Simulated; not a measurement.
# Run report: NaAgBr₂, Wannier-function calculation

- system: NaAgBr₂ (R-3m, 4 atoms in the cell)
- method: maximally localised Wannier functions of r2SCAN bands, plane waves, PAW, no spin polarisation

The structure was built on a prototype by a generator; it need not be a known phase. The geometry comes from this level: r2SCAN. It belongs to a series of runs on one base structure; here: anion s p. Figures and captions count atoms from 1; the log counts them from 0 in places.

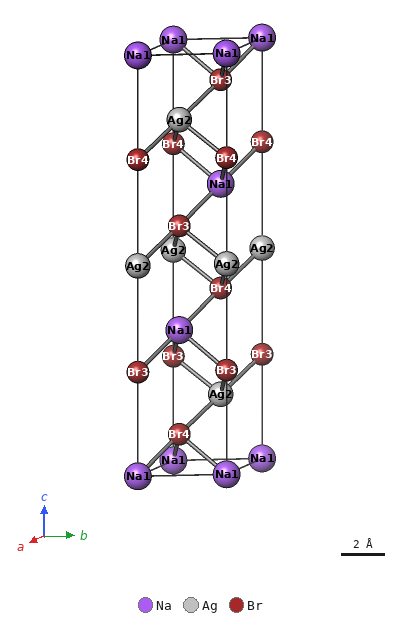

Figure 1. The structure (ball-and-stick view of the cell 3 times as large as that of the calculation, set on its symmetry axes, seen slightly off an axis; atoms are numbered from 1 in the order of the input). An atom can appear more than once, as a periodic image. Near neighbours in the periodic cell (some may lie outside the picture): Na has 6 Br at 2.96 Å; Ag has 6 Br at 2.91 Å; Br has 3 Ag at 2.91 Å and 3 Na at 2.96 Å.

Input:
```yaml
crystal:
  lattice:
    - [2.0883638793, 1.2057174478, 6.6896947904]
    - [-2.0883638793, 1.2057174478, 6.6896947904]
    - [0.0, -2.4114348957, 6.6896947904]
  atoms:
    - { symbol: Na, position: [1.0, 0.0, 0.0] }
    - { symbol: Ag, position: [0.5, 0.5, 0.5] }
    - { symbol: Br, position: [0.2475243084, 0.2475243084, 0.2475243084] }
    - { symbol: Br, position: [0.7524756916, 0.7524756916, 0.7524756916] }
kpoints:
  mp_grid: { grid: [6, 6, 6] }
  band_path:
    path:
      - [[0.0, 0.0, 0.0], [0.5, 0.5, 0.5], [0.8116768854771, 0.1883231145229, 0.5]]
      - [[0.5, -0.1883231145229, 0.1883231145229], [0.5, 1.456168753606e-16, -1.015858483299e-16], [0.0, 0.0, 0.0], [0.3441615572615, -0.3441615572615, 1.096576542489e-17]]
      - [[0.6558384427385, 1.100978574639e-17, 0.3441615572615], [0.5, -1.115271438621e-17, 0.5], [0.0, 0.0, 0.0]]
    npoints: 10
hamiltonian:
  xc: r2scan
scf:
  occupations: { method: fixed }
  n_extra_bands: 6
output:
  forces: false
  stress: false
  eigenvalues: true
  wannier:
    kmesh: [6, 6, 6]
    projections: [{ species: Br, l: s, shell: 4 }, { species: Br, l: p, shell: 4 }]
    minimise: true
    write_hr: true
    conv_tol: 1.0e-08
    max_iter: 3000
```

File wannier.win:
```
! dft wannier90 interface
! projections by site (counted from 0) and shell: 2 4S, 3 4S, 2 4P, 3 4P
! states of the run's bands (counted from 1): 9-10, combinations of 11-21
! their least projectability: 0.8047
num_bands = 8
num_wann  = 8
num_iter  = 2000
conv_tol = 1e-8
conv_window = 5
guiding_centres = true
write_hr = true

begin unit_cell_cart
Ang
        2.088363879259805       1.2057174478398731        6.689694790403004
       -2.088363879259805       1.2057174478398731        6.689694790403004
                      0.0      -2.4114348957297462        6.689694790393992
end unit_cell_cart

begin atoms_frac
Na                       1.0                      0.0                      0.0
Ag                       0.5                      0.5                      0.5
Br              0.2475243084             0.2475243084             0.2475243084
Br              0.7524756916             0.7524756916             0.7524756916
end atoms_frac

mp_grid = 6 6 6
```

Run as:
```bash
dft run input.yaml --threads 4 --pin off --max-ram 3686MiB --backend cpu --events-out ev --progress --plain --runs-dir out
```

The program's output:
```
basis.fft_grid_basis auto: the FFT boxes are laid along the combinations [[1, 0, -1], [0, 1, -1], [0, 0, 1]] of the cell's own vectors, 4.177, 4.177 and 7.111 Å long. The dense box has 32×32×54 points. Along the cell's own vectors, as sized, it would have 54×54×54, 2.85 times as many. Of the 12 symmetry operations that the crystal satisfies within crystal.symmetry.tolerance (time reversal apart; of a slab, those that keep its plane) the dense box along the cell's own vectors carries 12, and the one as laid loses 8 of those. basis.fft_grid_basis: typed keeps the cell's own vectors: state it where this run's energies or levels are differenced outside the engine with another run's, or held beside a run that keeps those vectors.
scf.n_extra_bands = 6 over 21 filled bands (N_el = 42.0): the run solves 27 bands
Engine: dft, aarch64-unknown-linux-gnu
Pseudopotentials: kind: paw
Pseudopotential: Na, paw, valence charge 9, recommended cutoff 500 eV (meta_gga), Na.paw
Pseudopotential: Ag, paw, valence charge 19, recommended cutoff 500 eV (meta_gga), Ag.paw
Pseudopotential: Br, paw, valence charge 7, recommended cutoff 500 eV (meta_gga), Br.paw
Functional definition: r2SCAN
  parameter k0 = 0.174
  parameter k1 = 0.065
  parameter a1 = 4.9479
  exchange = r2scan_x(k0 = k0, k1 = k1, a1 = a1)
  correlation = r2scan_c
Crystal: 4 atoms, lattice volume = 101.067 Å³
Basis set: ecut = 500 eV, 2545 PW (Γ), FFT grids on a1−a3, a2−a3, a3, exchange–correlation on 128×128×216 points (64 copies of the dense FFT grid, shifted against one another)
Bands: 27, of which v1, the nominal top of the filled ones, is band 21 counted from 1 (20 counted from 0)
Symmetry: 12 space group operations
Space group: R-3m (ITA 166), of the structure as read, at distance tolerance 4.7e-5 Å
k-points: 32 of 216
Non-local potential: Na, projectors of the file, l = 0: 3, l = 1: 2, l = 2: 1
Non-local potential: Ag, projectors of the file, l = 0: 3, l = 1: 2, l = 2: 2, l = 3: 1
Non-local potential: Br, projectors of the file, l = 0: 2, l = 1: 2, l = 2: 2
PAW form: soft (Blöchl's): semilocal exchange-correlation on the pseudo side does not see the compensation charge
PAW frozen core: Na, regenerated for the run's functional (the file was generated under x = pbe(κ = 0.804, μ = 0.2195149727645171), c = pbe(β = 0.06672455060314922))
PAW frozen core: Ag, regenerated for the run's functional (the file was generated under x = pbe(κ = 0.804, μ = 0.2195149727645171), c = pbe(β = 0.06672455060314922))
PAW frozen core: Br, regenerated for the run's functional (the file was generated under x = pbe(κ = 0.804, μ = 0.2195149727645171), c = pbe(β = 0.06672455060314922))
PAW one-centre angular grid: Na, 302 points (default); XC on 339 of its mesh's 2595 points in the sphere
PAW one-centre angular grid: Ag, 590 points (default); XC on 160 Gauss nodes
PAW one-centre angular grid: Br, 302 points (default); XC on 160 Gauss nodes
Initial density: superposition of atomic densities (neutral atoms: chi_scale 0, normalization atom), corrected by the library's trained network
Initial wavefunctions: pseudopotential atomic-orbital guess
Functional: x = r2scan, c = r2scan; τ floored in thin density (d = 2e-4 eV/Å³)
SCF iter   1: F=—  HF=-14682.750841 eV  |F-HF|=—  |Δ(HF+E_count)|=         —  Δρ=6.18e-3  dr2=2.70e-2  dr2_τ=8.24e-3  ethr=1.77e-3  ⟨swp⟩=5.9  Hψ=3042  notcnv=0  defer=128
preconditioner: auto → Resta (q_TF=auto, 2.357 Å⁻¹)  ε∞=3.8  [insulator: Δε(μ)=2.856 eV  Ē_g=11.343 eV  n_scr=28 (ndim 8)  ℏωp=18.8 eV  f_vac=0.030  ε∞_Penn≈3.8]
SCF iter   2: F=—  HF=-14682.757697 eV  |F-HF|=—  |Δ(HF+E_count)|=   6.86e-3  Δρ=2.68e-3  dr2=4.47e-3  dr2_τ=8.62e-4  ethr=6.42e-5  ⟨swp⟩=2.8  Hψ=1753  notcnv=0  defer=128
SCF iter   3: F=—  HF=-14682.758016 eV  |F-HF|=—  |Δ(HF+E_count)|=   3.19e-4  Δρ=8.71e-4  dr2=6.28e-4  dr2_τ=3.80e-5  ethr=1.07e-5  ⟨swp⟩=2.0  Hψ=1393  notcnv=0  defer=128
SCF iter   4: F=—  HF=-14682.758084 eV  |F-HF|=—  |Δ(HF+E_count)|=   6.78e-5  Δρ=2.07e-4  dr2=3.11e-5  dr2_τ=3.72e-6  ethr=1.49e-6  ⟨swp⟩=2.0  Hψ=1233  notcnv=0  defer=128
SCF iter   5: F=—  HF=-14682.758111 eV  |F-HF|=—  |Δ(HF+E_count)|=   2.70e-5  Δρ=5.81e-5  dr2=2.18e-6  dr2_τ=1.75e-7  ethr=7.41e-8  ⟨swp⟩=2.9  Hψ=1417  notcnv=0  defer=68
SCF iter   6: F=-14682.758113 eV  HF=-14682.758113 eV  |F-HF|=5.07e-9  |Δ(HF+E_count)|=   2.00e-6  Δρ=8.02e-6  dr2=4.61e-8  dr2_τ=4.48e-9  ethr=2.38e-10  ⟨swp⟩=8.4  Hψ=4251  notcnv=0
SCF 1 converged in 6 iterations: F = -14682.758113 eV  dr2 = 4.61e-8
  greatest PAW one-centre occupation: 1.003 electrons in one spin orbital (limit 2), on the Ag atom at site 1 (counted from 0), in its partial waves of l = 1
```

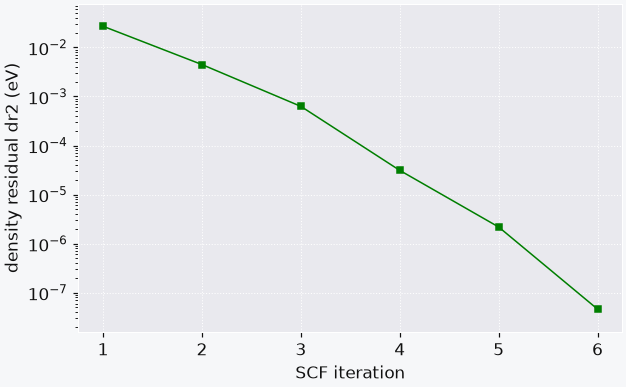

Figure 2. Convergence of the self-consistent field: density residual dr2 against the SCF iteration. The residual falls at every step.

```
NSCF: frozen V_eff on 73 k-points
NSCF: frozen V_eff on 35 k-points
the Wannier pass solved 35 of the 216 points of its mesh, and has the states at the others by symmetry: states obtained by the crystal's operations at points that were solved too leave a residual of 4.28e-13 eV (read by the count's bands and the next), within 8.33e-6 eV
SCF converged after 6 iterations
Free energy (F): -14682.758113 eV
Harris-Foulkes:  -14682.758113 eV  (|F-HF|=5.07e-9)
Internal energy: -14682.758113 eV  (E = F + TS)
E sigma→0 (E₀):  -14682.758113 eV
Fermi energy:    4.401591 eV
--- Per-component energies (eV) ---
  E_band       = -669.960513
  E_kinetic    = 918.718436
  E_local      = -5320.081275  (includes V_loc(G=0)·N_el)
  E_nonlocal   = 341.420885
  E_hartree    = 2203.904130
  E_xc         = -715.660373
  E_vxc        = -545.277481  (∫ρ·V_xc dr)
  E_paw        = -8734.526048  (= ΣΔE_a)
  E_vpaw       = -507.581100  (= ΣTr[D̂ρ^β])
  E_aug_tail   = 0.000058  (compensation charges beyond the density's cutoff)
  E_vtau       = 35.045986  (kinetic-family band-sum trace: ∫τ·v_τ [+ j·A + Jᵃ·Aᵃ] dr)
  E_ewald      = -3375.681959
  E_core_change = -0.851965  (= ΣΔE_core)
  E_smearing   = -0.000000  (= −TS)
  E_closure    = 0.000000  (closes the sum)
  Σ components = -14682.758113   (vs F -14682.758113, Δ=0.00e0)
--- Band table (eV; the first three rows and the last of 32) ---
  k-point 0: bands = ["-87.2916", "-49.9805", "-49.9730", "-49.9730", "-48.4254", "-18.8423", "-18.8364", "-18.8364", "-10.1278", "-9.7447", "0.5479", "1.4124", "1.4124", "2.5176", "2.5176", "2.7935", "3.2176", "3.2176", "3.3155", "4.2912", "4.2912", "7.2084", "9.6879", "12.8459", "12.8459", "13.4141", "14.5042"]
  k-point 1: bands = ["-87.2916", "-49.9804", "-49.9732", "-49.9730", "-48.4254", "-18.8414", "-18.8393", "-18.8370", "-10.0506", "-9.7307", "0.7631", "1.3450", "1.4442", "2.1078", "2.3859", "2.6678", "2.9748", "3.1403", "3.2420", "4.0834", "4.2103", "8.1288", "10.4876", "11.6312", "13.3268", "13.4714", "13.7174"]
  k-point 2: bands = ["-87.2916", "-49.9804", "-49.9736", "-49.9731", "-48.4253", "-18.8453", "-18.8394", "-18.8381", "-9.8806", "-9.7109", "1.0685", "1.1850", "1.4521", "1.5086", "2.3139", "2.3540", "2.6073", "3.0271", "3.0315", "3.9716", "4.1560", "9.1999", "10.6533", "12.1214", "12.6962", "13.1926", "13.4753"]
  k-point 31: bands = ["-87.2916", "-49.9805", "-49.9730", "-49.9730", "-48.4255", "-18.8423", "-18.8364", "-18.8364", "-9.9858", "-9.9002", "1.1796", "1.4507", "1.4507", "2.0878", "2.5185", "2.5185", "2.9089", "3.0724", "3.0724", "4.4016", "4.4016", "8.5693", "9.4675", "12.7159", "13.2240", "13.2240", "13.4973"]
Wannier search: line search 1 of at most 3000: gauge-dependent spread (as the search counts it) 3.8135108 Å², largest recent change 1.3e-1 Å² and fall left 4.8e-4 Å² against conv_tol 1.0e-8 Å², 0 stops escaped
```

File wannier.spreads.toml:
```
omega_i_ang2 = 19.7840369306968
omega_d_ang2 = 0.014587010232495465
omega_od_ang2 = 1.9323742237384816
omega_total_ang2 = 21.730998164667778
least_projectability = 0.8046965227327323
b_vectors_match_mmn = true
n_iter = 34
converged = true
rejected_fitted_steps = 0

[[wannier]]
r = [-0.00000014348047379639642, 0.000000020846924814763252, 5.438246583785289]
spread = 2.704993800702006

[[wannier]]
r = [-0.00000025815054012313664, -0.00000001041845600558432, 14.630837841454532]
spread = 2.704994174164483

[[wannier]]
r = [-0.42242595699708385, 0.24388756140010956, 15.326395630718483]
spread = 2.720167985600085

[[wannier]]
r = [0.00000041025836404224663, -0.4877754356358776, 15.326395398994263]
spread = 2.720168170870977

[[wannier]]
r = [0.42242618450103503, -0.24388728550984604, 4.742689102059742]
spread = 2.7201683174215354

[[wannier]]
r = [-0.4224256070938322, -0.24388810884857962, 4.7426888788244925]
spread = 2.720168390027837

[[wannier]]
r = [-0.0000004316785924839251, 0.48777537280263644, 4.742688993364975]
spread = 2.7201685286733195

[[wannier]]
r = [0.42242582059814154, 0.2438878877635575, 15.326395051928687]
spread = 2.7201687972045647

[[curvature_check]]
after_line_search = 15
omega_tilde_before_ang2 = 2.261072736727027
krylov_steps = 39
lowest_ritz_value_ang2 = -0.7484771753680777
residual_ang2 = 4.202294812840296e-18
settled = true
first_negative_step = 3
curvature_along_ang2 = -0.7483106069725826
angle_rad = 0.5118136667507285
omega_tilde_after_ang2 = 2.155216360172521
outcome = "escaped"

[[curvature_check]]
after_line_search = 34
omega_tilde_before_ang2 = 1.946961233970977
krylov_steps = 34
lowest_ritz_value_ang2 = 0.2917953935457861
residual_ang2 = 4.056954359626745e-9
settled = true
outcome = "no-negative-curvature"
```

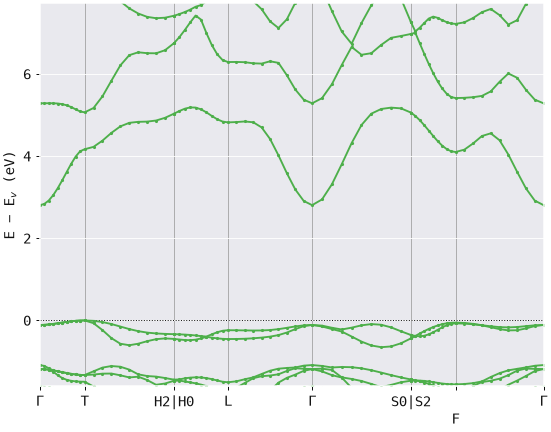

Figure 3. Band structure along Γ–T–H2|H0–L–Γ–S0|S2–F–Γ, with energies from the valence-band top. There is a gap of 2.81 eV on this path, indirect, from T to Γ.

Key numbers:

| quantity | value |
| --- | --- |
| outcome | converged |
| space group (tolerance 0.01 Å) | R-3m (166) |
| electrons treated | 42 |
| free energy | −14682.7581 eV |
| total spread of the Wannier functions | 21.731 Å² |
| Fermi energy | 4.402 eV |
| gap on the k-point mesh | 2.81 eV |
| hardware | 4 threads of Arm Neoverse V2, 24 GiB of memory available, shared host |
| wall time | 7.6 s (CPU time 29 s) |
| peak memory | 0.67 GiB |
